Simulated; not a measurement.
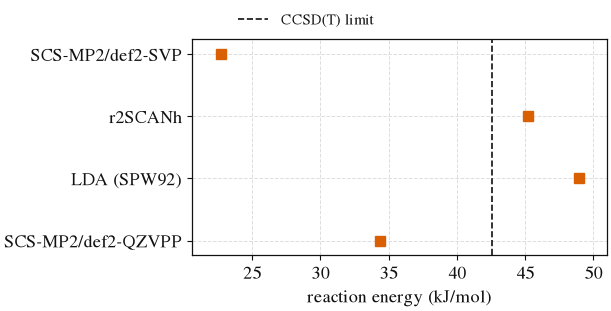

Electronic reaction energy of SnGeH₆ ([GeH3][SnH3]) + GeNH₄F ([NH2][GeH2][F]) → Ge₂NH₆F ([F][GeH2][NH][GeH3]) + SnH₄ ([SnH4]) (SMILES in brackets) at several levels (functionals in def2-TZVPP unless a basis is named), isolated molecules at PBE0-D4 triple-zeta geometries, minima by their frequencies, no zero-point or thermal terms. The line is frozen-core CCSD(T) at the basis limit (MP2 extrapolated from triple and quadruple zeta, plus CCSD(T) less MP2 in a smaller set). The distance of SCS-MP2/def2-SVP and SCS-MP2/def2-QZVPP to the limit includes basis error. Core potentials past Kr. The limit lies 10.1 kJ/mol from CCSD(T)/def2-TZVPP, so the line itself is uncertain by a part of that.

> Which level comes closest to the line (CCSD(T) limit), and which misses most?

Closest r2SCANh (45.2 kJ/mol), against 42.6 kJ/mol; farthest SCS-MP2/def2-SVP (22.7 kJ/mol).

> What do zero-point energy and temperature add?

Zero-point change −9.1 kJ/mol; at 298.15 K and 1 bar the CCSD(T) limit plus thermal terms gives an enthalpy of reaction of 33.4 and a free energy of 38.6 kJ/mol (harmonic PBE0-D4 modes, ideal gas).

Caveats: no scalar relativity up to krypton; outer-core shells are correlated without core-valence functions, which makes the correlated values less sure; spin-orbit coupling is left out, and with Sn it can shift these values; one conformer of each flexible molecule.
